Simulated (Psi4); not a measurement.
## Single-point calculation, with input and output: SiH (part 1 of 2)

System: SiH, multiplicity 2, SMILES [SiH].
Method: CCSD(T)/def2-TZVP, UHF (Psi4 1.11).

The geometry was optimised with B3LYP/def2-SVP.

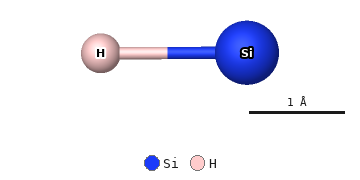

*The structure as given in the input (ball-and-stick view, seen on its broad side).*

### Key numbers

- outcome: converged
- total energy: −289.537898 hartree
- SCF energy: −289.433763 hartree
- MP2 energy: −289.510204 hartree
- CCSD energy: −289.535003 hartree
- correlation energy: −0.104135 hartree
- (T) correction: −0.002895 hartree
- basis functions: 43
- T1 diagnostic: 0.027
- ⟨S²⟩: 0.773
- hardware: 1 thread of Intel Xeon (Granite Rapids), 192 GiB of memory available, shared host
- wall time: 2.6 s
- peak memory: 0.21 GiB

### Input (input.inp)
```
memory 1600 MB

molecule {
  0 2
  Si
  H 1 R2

  R2 = 1.540772
}

set globals {
  reference uhf
  scf_type pk
  num_frozen_docc 5
}

energy("ccsd(t)/def2-TZVP")
```

Launched with:
```bash
psi4 -n 1 input.inp input.out
```

### Log
```
Psi4 1.11 release

   => Loading Basis Set <=

    Name: DEF2-TZVP
    Role: ORBITAL
    Keyword: BASIS

         ---------------------------------------------------------
                                   SCF
                              UHF Reference
                        1 Threads,   1525 MiB Core
         ---------------------------------------------------------

  ==> Geometry <==

    Molecular point group: c2v
    Full point group: C_inf_v

    Geometry (in Angstrom), charge = 0, multiplicity = 2:

       Center              X                  Y                   Z               Mass
    ------------   -----------------  -----------------  -----------------  -----------------
         SI           0.000000000000     0.000000000000    -0.053573983099    27.976926534650
         H            0.000000000000     0.000000000000     1.487198016901     1.007825032230

  Running in c2v symmetry.

  Rotational constants: A = ************  B =      7.29969  C =      7.29969 [cm^-1]
  Rotational constants: A = ************  B = 218839.08136  C = 218839.08136 [MHz]
  Nuclear repulsion =    4.808291524884931

  Charge       = 0
  Multiplicity = 2
  Electrons    = 15
  Nalpha       = 8
  Nbeta        = 7

  ==> Algorithm <==

  SCF Algorithm Type is PK.
  DIIS enabled.
  MOM disabled.
  Fractional occupation disabled.
  Guess Type is SAD.
  Energy threshold   = 1.00e-08
  Density threshold  = 1.00e-08
  Integral threshold = 1.00e-12

  ==> Primary Basis <==

  Basis Set: DEF2-TZVP
    Blend: DEF2-TZVP
    Number of shells: 17
    Number of basis functions: 43
    Number of Cartesian functions: 48
    Spherical Harmonics?: true
    Max angular momentum: 3

  ==> Integral Setup <==

  Using in-core PK algorithm.
   Calculation information:
      Number of atoms:                   2
      Number of AO shells:              17
      Number of primitives:             33
      Number of atomic orbitals:        48
      Number of basis functions:        43

      Integral cutoff                 1.00e-12
      Number of threads:                 1

  Performing in-core PK
  Using 895862 doubles for integral storage.
  We computed 11781 shell quartets total.
  Whereas there are 11781 unique shell quartets.

  ==> DiskJK: Disk-Based J/K Matrices <==

    J tasked:                  Yes
    K tasked:                  Yes
    wK tasked:                  No
    Memory [MiB]:             1144
    Schwarz Cutoff:          1E-12

  Minimum eigenvalue in the overlap matrix is 2.0205285232E-02.
  Reciprocal condition number of the overlap matrix is 5.1150096476E-03.
    Using symmetric orthogonalization.

  ==> Pre-Iterations <==

  SCF Guess: Superposition of Atomic Densities via on-the-fly atomic UHF (no occupation information).

   -------------------------
    Irrep   Nso     Nmo
   -------------------------
     A1        20      20
     A2         3       3
     B1        10      10
     B2        10      10
   -------------------------
    Total      43      43
   -------------------------

  ==> Iterations <==

                        Total Energy        Delta E     RMS |[F,P]|

   @UHF iter SAD:  -288.81830679842301   -2.88818e+02   0.00000e+00
   @UHF iter   1:  -289.42287440385047   -6.04568e-01   5.93563e-03 DIIS/ADIIS
   @UHF iter   2:  -289.43188921267205   -9.01481e-03   1.62707e-03 DIIS/ADIIS
   @UHF iter   3:  -289.43316696888490   -1.27776e-03   6.38865e-04 DIIS/ADIIS
   @UHF iter   4:  -289.43369252931956   -5.25560e-04   1.87888e-04 DIIS/ADIIS
   @UHF iter   5:  -289.43375149191490   -5.89626e-05   6.21204e-05 DIIS
   @UHF iter   6:  -289.43375894172539   -7.44981e-06   3.67193e-05 DIIS
   @UHF iter   7:  -289.43376257832637   -3.63660e-06   1.61983e-05 DIIS
   @UHF iter   8:  -289.43376329488359   -7.16557e-07   3.11038e-06 DIIS
   @UHF iter   9:  -289.43376331106009   -1.61765e-08   8.78486e-07 DIIS
   @UHF iter  10:  -289.43376331220094   -1.14085e-09   2.01292e-07 DIIS
   @UHF iter  11:  -289.43376331226341   -6.24709e-11   4.91751e-08 DIIS
   @UHF iter  12:  -289.43376331226710   -3.69482e-12   9.19923e-09 DIIS
  Energy and wave function converged.

  ==> Post-Iterations <==

   @Spin Contamination Metric:   2.264166725E-02
   @S^2 Expected:                7.500000000E-01
   @S^2 Observed:                7.726416672E-01
   @S   Expected:                5.000000000E-01
   @S   Observed:                5.000000000E-01

    Orbital Energies [Eh]
    ---------------------

    Alpha Occupied:

       1A1   -68.807669     2A1    -6.154174     1B1    -4.264537
       1B2    -4.254131     3A1    -4.252426     4A1    -0.654125
       5A1    -0.388163     2B1    -0.297156

    Alpha Virtual:

       2B2    -0.000271     6A1     0.147671     7A1     0.264760
       3B1     0.286340     3B2     0.313551     8A1     0.325788
       4B1     0.328988     1A2     0.335462     9A1     0.338496
       4B2     0.349485    10A1     0.479653    11A1     0.647537
       5B2     1.150775     5B1     1.155417    12A1     1.177120
       2A2     1.177278     6B2     1.185929     6B1     1.185977
       7B2     1.193719     7B1     1.198359    13A1     1.200500
       3A2     1.200827    14A1     1.234675    15A1     1.375294
       8B1     1.448342     8B2     1.451442    16A1     1.562617
       9B2     2.125700     9B1     2.132031    17A1     2.527257
      18A1     2.943371    10B2     6.566210    10B1     6.569800
      19A1     6.655966    20A1     9.935075

    Beta Occupied:

       1A1   -68.802207     2A1    -6.148032     1B2    -4.251320
       3A1    -4.250123     1B1    -4.237998     4A1    -0.599189
       5A1    -0.365835

    Beta Virtual:

       2B2     0.011977     2B1     0.055742     6A1     0.161145
       7A1     0.272779     3B2     0.319799     8A1     0.334979
       4B2     0.350978     3B1     0.354870     4B1     0.383136
       1A2     0.391116     9A1     0.395801    10A1     0.492302
      11A1     0.658907     5B2     1.151936     5B1     1.181436
       6B2     1.193068    12A1     1.200289     2A2     1.204533
       6B1     1.220988    13A1     1.222128     3A2     1.223825
       7B2     1.224390     7B1     1.227963    14A1     1.248644
      15A1     1.383271     8B2     1.457093     8B1     1.497148
      16A1     1.567069     9B2     2.125425     9B1     2.138616
      17A1     2.527562    18A1     2.943650    10B2     6.568886
      10B1     6.593650    19A1     6.657930    20A1     9.944216

    Final Occupation by Irrep:
             A1    A2    B1    B2
    DOCC [     5,    0,    1,    1 ]
    SOCC [     0,    0,    1,    0 ]
    NA   [     5,    0,    2,    1 ]
    NB   [     5,    0,    1,    1 ]

  @UHF Final Energy:  -289.43376331226710

   => Energetics <=

    Nuclear Repulsion Energy =              4.8082915248849307
    One-Electron Energy =                -410.7570262218641801
    Two-Electron Energy =                 116.5149713847121262
    Total Energy =                       -289.4337633122671605

  UHF NO Occupations:
  HONO-2 :    4 A1 1.9998010
  HONO-1 :    5 A1 1.9888204
  HONO-0 :    2 B1 1.0000000
  LUNO+0 :    6 A1 0.0111796
  LUNO+1 :    7 A1 0.0001990
  LUNO+2 :    3 B1 0.0000042
  LUNO+3 :    2 B2 0.0000003

Computation Completed

Properties will be evaluated at   0.000000,   0.000000,   0.000000 [a0]

Properties computed using the SCF density matrix

 Multipole Moments:

 ------------------------------------------------------------------------------------
     Multipole            Electronic (a.u.)      Nuclear  (a.u.)        Total (a.u.)
 ------------------------------------------------------------------------------------

 L = 1.  Multiply by 2.5417464519 to convert [e a0] to [Debye]
 Dipole X            :          0.0000000            0.0000000            0.0000000
 Dipole Y            :          0.0000000            0.0000000            0.0000000
 Dipole Z            :         -1.3305835            1.3930348            0.0624513
 Magnitude           :                                                    0.0624513

 ------------------------------------------------------------------------------------

	total time  =          1 seconds =       0.02 minutes
 MINTS: Wrapper to libmints.

   Calculation information:
      Number of threads:                 1
      Number of atoms:                   2
      Number of AO shells:              17
      Number of SO shells:              17
      Number of primitives:             33
      Number of atomic orbitals:        48
      Number of basis functions:        43

      Number of irreps:                  4
      Integral cutoff                 1.00e-12
      Number of functions per irrep: [  20    3   10   10 ]

 OEINTS: Overlap, kinetic, potential, dipole, and quadrupole integrals
         stored in file 35.

      Computing two-electron integrals...done
      Computed 73574 non-zero two-electron integrals.
        Stored in file 33.

	Wfn Parameters:
	--------------------
	Wavefunction         = CCSD_T
	Number of irreps     = 4
	Number of MOs        = 43
	Number of active MOs = 38
	AO-Basis             = NONE
	Semicanonical        = false
	Reference            = UHF
	Print Level          = 1

	IRREP	# MOs	# FZDC	# DOCC	# SOCC	# VIRT	# FZVR
	-----	-----	------	------	------	------	------
	 A1	   20	    3	    2	    0	    15	    0
	 A2	   3	    0	    0	    0	    3	    0
	 B1	   10	    1	    0	    1	    8	    0
	 B2	   10	    1	    0	    0	    9	    0
	Transforming integrals...
	IWL integrals will be deleted.
	(OO|OO)...
	Presorting SO-basis two-electron integrals.
	Sorting File: SO Ints (nn|nn) nbuckets = 1
	Constructing frozen core operators
	Starting AA/AB first half-transformation.
	Sorting AA/AB half-transformed integrals.
	Starting BB first half-transformation.
	Sorting BB half-transformed integrals.
	First half integral transformation complete.
	Starting AA second half-transformation.
	Starting AB second half-transformation.
	Starting BB second half-transformation.
	Two-electron integral transformation complete.
	(OO|OV)...
	Starting AA second half-transformation.
	Starting AB second half-transformation.
	Starting BB second half-transformation.
	Two-electron integral transformation complete.
	(OO|VV)...
	Starting AA second half-transformation.
	Starting AB second half-transformation.
	Starting BB second half-transformation.
	Two-electron integral transformation complete.
	(OV|OO)...
	Starting AA/AB first half-transformation.
	Sorting AA/AB half-transformed integrals.
	Starting BB first half-transformation.
	Sorting BB half-transformed integrals.
	First half integral transformation complete.
	Starting AA second half-transformation.
	Starting AB second half-transformation.
	Starting BB second half-transformation.
	Two-electron integral transformation complete.
	(OV|OV)...
	Starting AA second half-transformation.
	Starting AB second half-transformation.
	Starting BB second half-transformation.
	Two-electron integral transformation complete.
	(OV|VV)...
	Starting AA second half-transformation.
	Starting AB second half-transformation.
	Starting BB second half-transformation.
	Two-electron integral transformation complete.
	(VV|OO)...
```
